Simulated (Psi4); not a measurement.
# C3HF (SMILES C#C[C]F): UOMP2/6-31G(d,p) (density fitting, density fitting for correlation, Cartesian functions)

Aim: the energy difference between two shapes of C3HF at UOMP2/6-31G** (density fitting, density fitting for correlation, Cartesian functions), from 2 runs. 

The calculation is run with Psi4 1.11.

1 further run of the same task is left out (it didn't finish).

### Step 1. The structure to begin with

C3HF: 5 atoms, total charge 0, spin state triplet. As SMILES, `C#C[C]F`. The shape is that of a GFN2-xTB optimisation.

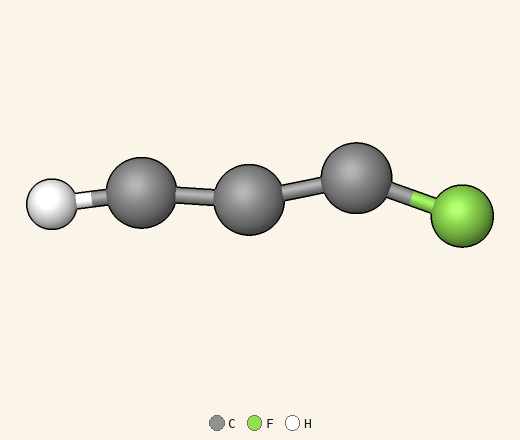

Viewed from a chosen angle; carbon grey, fluorine green, hydrogen white.

### Step 2. The energy at UOMP2/6-31G(d,p) (density fitting, density fitting for correlation, Cartesian functions)

Input file calc.py:

```python
import psi4

psi4.set_memory('1600 MB')
psi4.set_num_threads(1)
psi4.set_output_file('c3hf.out', False)

m = psi4.geometry("""
0 3
C      1.37207345     2.01522284    -0.05914843
C      0.01031790     0.07354814    -0.02324363
C     -0.94132927    -2.09714246     0.43153786
F     -2.60995744    -3.81235238    -0.13454850
H      2.16891426     3.82072387    -0.21459730
units au
symmetry c1
no_reorient
no_com
""")

options = {'basis': '6-31G**', 'reference': 'uhf', 'scf_type': 'df', 'freeze_core': True, 'mp2_type': 'df'}
psi4.set_options(options)

result = psi4.energy('omp2')
print('E =', round(result, 9))
```

Run with:

```console
python calc.py
```

c3hf.out:

```text
Psi4 1.11 release

    For method 'OMP2', SCF Algorithm Type (re)set to DISK_DF.

   => Loading Basis Set <=

    Name: 6-31G**
    Role: ORBITAL
    Keyword: BASIS

         ---------------------------------------------------------
                                   SCF
                              UHF Reference
                        1 Threads,   1525 MiB Core
         ---------------------------------------------------------

  ==> Geometry <==

    Molecular point group: c1
    Full point group: C1

    Geometry (in Bohr), charge = 0, multiplicity = 3:

       Center              X                  Y                   Z               Mass
    ------------   -----------------  -----------------  -----------------  -----------------
         C            1.372073450000     2.015222840000    -0.059148430000    12.000000000000
         C            0.010317900000     0.073548140000    -0.023243630000    12.000000000000
         C           -0.941329270000    -2.097142460000     0.431537860000    12.000000000000
         F           -2.609957440000    -3.812352380000    -0.134548500000    18.998403162730
         H            2.168914260000     3.820723870000    -0.214597300000     1.007825032230

  Running in c1 symmetry.

  Rotational constants: A =     13.35233  B =      0.10788  C =      0.10704 [cm^-1]
  Rotational constants: A = 400292.64057  B =   3234.14405  C =   3209.03561 [MHz]
  Nuclear repulsion =   85.122048359990117

  Charge       = 0
  Multiplicity = 3
  Electrons    = 28
  Nalpha       = 15
  Nbeta        = 13

  ==> Algorithm <==

  SCF Algorithm Type is DISK_DF.
  DIIS enabled.
  MOM disabled.
  Fractional occupation disabled.
  Guess Type is SAD.
  Energy threshold   = 1.00e-08
  Density threshold  = 1.00e-08
  Integral threshold = 1.00e-12

  ==> Primary Basis <==

  Basis Set: 6-31G**
    Blend: 6-31G**
    Number of shells: 27
    Number of basis functions: 65
    Number of Cartesian functions: 65
    Spherical Harmonics?: false
    Max angular momentum: 2

   => Loading Basis Set <=

    Name: (6-31G** AUX)
    Role: JKFIT
    Keyword: DF_BASIS_SCF

  ==> Integral Setup <==

  ==> DiskDFJK: Density-Fitted J/K Matrices <==

    J tasked:                  Yes
    K tasked:                  Yes
    wK tasked:                  No
    Integrals threads:           1
    Memory [MiB]:             1144
    Algorithm:                Core
    Integral Cache:           SAVE
    Schwarz Cutoff:          1E-12
    Fitting Condition:       1E-10

   => Auxiliary Basis Set <=

  Basis Set: (6-31G** AUX)
    Blend: CC-PVDZ-JKFIT
    Number of shells: 105
    Number of basis functions: 349
    Number of Cartesian functions: 349
    Spherical Harmonics?: false
    Max angular momentum: 3

  Minimum eigenvalue in the overlap matrix is 8.0834376791E-04.
  Reciprocal condition number of the overlap matrix is 1.3042757242E-04.
    Using symmetric orthogonalization.

  ==> Pre-Iterations <==

  SCF Guess: Superposition of Atomic Densities via on-the-fly atomic UHF (no occupation information).

   -------------------------
    Irrep   Nso     Nmo
   -------------------------
     A         65      65
   -------------------------
    Total      65      65
   -------------------------

  ==> Iterations <==

                           Total Energy        Delta E     RMS |[F,P]|

   @DF-UHF iter SAD:  -212.50737879633837   -2.12507e+02   0.00000e+00
   @DF-UHF iter   1:  -213.32292289544057   -8.15544e-01   5.83010e-03 ADIIS/DIIS
   @DF-UHF iter   2:  -213.39036269727927   -6.74398e-02   4.21641e-03 ADIIS/DIIS
   @DF-UHF iter   3:  -213.43360116961389   -4.32385e-02   1.29626e-03 ADIIS/DIIS
   @DF-UHF iter   4:  -213.44734631765141   -1.37451e-02   8.05844e-04 ADIIS/DIIS
   @DF-UHF iter   5:  -213.45357467545409   -6.22836e-03   4.24086e-04 ADIIS/DIIS
   @DF-UHF iter   6:  -213.45554602554395   -1.97135e-03   1.38585e-04 ADIIS/DIIS
   @DF-UHF iter   7:  -213.45570819958652   -1.62174e-04   6.28542e-05 DIIS
   @DF-UHF iter   8:  -213.45574641686025   -3.82173e-05   3.55385e-05 DIIS
   @DF-UHF iter   9:  -213.45576143711241   -1.50203e-05   1.59261e-05 DIIS
   @DF-UHF iter  10:  -213.45576559065373   -4.15354e-06   4.44990e-06 DIIS
   @DF-UHF iter  11:  -213.45576583733484   -2.46681e-07   1.34683e-06 DIIS
   @DF-UHF iter  12:  -213.45576585481712   -1.74823e-08   4.88129e-07 DIIS
   @DF-UHF iter  13:  -213.45576585712351   -2.30639e-09   1.89461e-07 DIIS
   @DF-UHF iter  14:  -213.45576585746272   -3.39213e-10   8.35743e-08 DIIS
   @DF-UHF iter  15:  -213.45576585752036   -5.76392e-11   3.32699e-08 DIIS
   @DF-UHF iter  16:  -213.45576585752963   -9.26548e-12   1.38810e-08 DIIS
   @DF-UHF iter  17:  -213.45576585753108   -1.44951e-12   4.91877e-09 DIIS
  Energy and wave function converged.

  ==> Post-Iterations <==

   @Spin Contamination Metric:   3.988155973E-01
   @S^2 Expected:                2.000000000E+00
   @S^2 Observed:                2.398815597E+00
   @S   Expected:                1.000000000E+00
   @S   Observed:                1.000000000E+00

    Orbital Energies [Eh]
    ---------------------

    Alpha Occupied:

       1A    -26.359029     2A    -11.349853     3A    -11.274168
       4A    -11.247616     5A     -1.675525     6A     -1.094892
       7A     -0.992812     8A     -0.812999     9A     -0.749881
      10A     -0.744830    11A     -0.719147    12A     -0.507730
      13A     -0.506307    14A     -0.397506    15A     -0.362899

    Alpha Virtual:

[... 23 lines left out ...]
    Final Occupation by Irrep:
[... 6 lines left out ...]
  @DF-UHF Final Energy:  -213.45576585753108
[... 3 lines left out ...]
    Nuclear Repulsion Energy =             85.1220483599901172
    One-Electron Energy =                -460.7916324770131951
    Two-Electron Energy =                 162.2138182594920011
    Total Energy =                       -213.4557658575310768
[... 23 lines left out ...]
 Dipole X            :         18.9745681          -18.6743302            0.3002379
 Dipole Y            :         31.1032276          -30.5406764            0.5625511
 Dipole Z            :         -0.6860763            0.6693410           -0.0167353
[... 47 lines left out ...]
  DIE_IF_NOT_CONVERGED          => (empty)
[... 9 lines left out ...]
  E_CONVERGENCE                 => 1e-06           !
[... 16 lines left out ...]
  LS_THC_WEIGHTS_TOLERANCE      => (empty)
[... 1 line left out ...]
  MAX_MOGRAD_CONVERGENCE        => (empty)
[... 1 line left out ...]
  MBIS_D_CONVERGENCE            => (empty)
[... 30 lines left out ...]
  PCG_CONVERGENCE               => (empty)
[... 16 lines left out ...]
  REGULARIZATION                => (empty)
  REG_PARAM                     => (empty)
  RELATIVISTIC                  => (empty)
  REMP_A                        => (empty)
  RESTRICTED_DOCC               => (empty)
  RESTRICTED_UOCC               => (empty)
  RMS_MOGRAD_CONVERGENCE        => (empty)
  R_CONVERGENCE                 => (empty)
  SCF_TYPE                      => DISK_DF         !
  SCREENING                     => (empty)
  SCS_TYPE                      => (empty)
  SOCC                          => (empty)
  SOS_TYPE                      => (empty)
  TRIPLES_IABC_TYPE             => (empty)
  WFN                           => (empty)
  WFN_TYPE                      => DF-OMP2         !
  WRITER_FILE_LABEL             => (empty)
  ZORA_BASIS_TOLERANCE          => (empty)
  ZORA_NR_DEBUG                 => (empty)
  ZORA_PRUNING_SCHEME           => (empty)
  ZORA_RADIAL_POINTS            => (empty)
  ZORA_SPHERICAL_POINTS         => (empty)

	Warning: cc_lambda option is changed to TRUE
	For this residual convergence, default PCG convergence is:     1.00e-07
	For this energy convergence, default RMS orbital gradient is:     3.16e-07
	For this energy convergence, default MAX orbital gradient is:     2.00e-06

 ==============================================================================
 ==============================================================================
 ==============================================================================

                      DF-OMP2 (DF-OO-MP2)

 ==============================================================================
 ==============================================================================
 ==============================================================================

	MO Hessian type is changed to 'APPROX_DIAG'
	MO spaces...

	 FC   AOCC   BOCC  AVIR   BVIR   FV
	------------------------------------------
	  4    11     9    50     52     0
	Reading DF integrals from disk ...
	Number of basis functions in the DF-HF basis: 349
	Number of basis functions in the DF-CC basis: 238

	Minimum required memory for amplitudes:      6.92 MB

	Computing DF-MP2 energy using SCF MOs (Canonical DF-MP2)...
	=======================================================================
	Nuclear Repulsion Energy (a.u.)    :    85.12204835999012
	DF-HF Energy (a.u.)                :  -213.45576585753108
	REF Energy (a.u.)                  :  -213.45576585753108
	Alpha-Alpha Contribution (a.u.)    :    -0.07377579728534
	Alpha-Beta Contribution (a.u.)     :    -0.33478063072358
	Beta-Beta Contribution (a.u.)      :    -0.05939716910964
	Scaled_SS Correlation Energy (a.u.):    -0.04439098879833
	Scaled_OS Correlation Energy (a.u.):    -0.40173675686830
	DF-SCS-MP2 Total Energy (a.u.)     :  -213.90189360319772
	DF-SOS-MP2 Total Energy (a.u.)     :  -213.89098067747173
	DF-SCS(N)-MP2 Total Energy (a.u.)  :  -213.69015027838626
	DF-MP2 Correlation Energy (a.u.)   :    -0.46795359711857
	DF-MP2 Total Energy (a.u.)         :  -213.92371945464964
	=======================================================================

	Number of alpha independent-pairs:794
	Number of beta independent-pairs :712

 ==============================================================================
 ================ Performing DF-OMP2 iterations... ============================
 ==============================================================================
	            Minimizing DF-MP2-L Functional
	            ------------------------------
 Iter       E_total           DE           RMS MO Grad      MAX MO Grad      RMS T2
 ----    ---------------    ----------     -----------      -----------     ----------
	successfully fired up coupled DIIS...
   1     -213.9383214699     -1.46e-02       3.57e-03         4.38e-02        4.46e-05
   2     -213.9446181603     -6.30e-03       2.47e-03         3.85e-02        2.77e-05
   3     -213.9487197399     -4.10e-03       1.89e-03         2.91e-02        2.51e-05
[... 32 lines of this table left out ...]
  36     -213.9540071437     -1.49e-11       9.06e-08         1.88e-06        6.89e-10

 ==============================================================================
 ======================== DF-OMP2 ITERATIONS ARE CONVERGED ====================
 ==============================================================================

	Computing MP2 energy using optimized MOs...
	=======================================================================
	Nuclear Repulsion Energy (a.u.)    :    85.12204835999012
	DF-HF Energy (a.u.)                :  -213.45576585753108
	REF Energy (a.u.)                  :  -213.41943403101152
	Alpha-Alpha Contribution (a.u.)    :    -0.08162097929218
	Alpha-Beta Contribution (a.u.)     :    -0.38406437351438
	Beta-Beta Contribution (a.u.)      :    -0.06888775785277
	Scaled_SS Correlation Energy (a.u.):    -0.05016957904832
	Scaled_OS Correlation Energy (a.u.):    -0.46087724821726
	DF-SCS-MP2 Total Energy (a.u.)     :  -213.93048085827709
	DF-SOS-MP2 Total Energy (a.u.)     :  -213.88031127922878
	DF-SCS(N)-MP2 Total Energy (a.u.)  :  -213.68432940838665
	DF-MP2 Correlation Energy (a.u.)   :    -0.49824128413977
	DF-MP2 Total Energy (a.u.)         :  -213.95400714167084
	=======================================================================

	=======================================================================
	================ DF-OMP2 FINAL RESULTS ================================
	=======================================================================
	Nuclear Repulsion Energy (a.u.)    :    85.12204835999012
	DF-HF Energy (a.u.)                :  -213.45576585753108
	REF Energy (a.u.)                  :  -213.41943403101152
	DF-SCS-OMP2 Total Energy (a.u.)    :  -213.93048085827709
	DF-SOS-OMP2 Total Energy (a.u.)    :  -213.88031127922878
	DF-SCS(N)-OMP2 Total Energy (a.u.) :  -213.68432940838665
	DF-OMP2 Correlation Energy (a.u.)  :    -0.49824128618599
	Edfomp2 - Eref (a.u.)              :    -0.53457311270554
	DF-OMP2 Total Energy (a.u.)        :  -213.95400714371706
	=======================================================================

	total time  =         25 seconds =       0.42 minutes
```

Standard output:

```text
E = -213.954007144
```

It took 28 s on 1 thread of Intel Xeon 6975P-C (Granite Rapids), shared host; peak memory 0.23 GiB.

(Continued in part 2 of 2.)
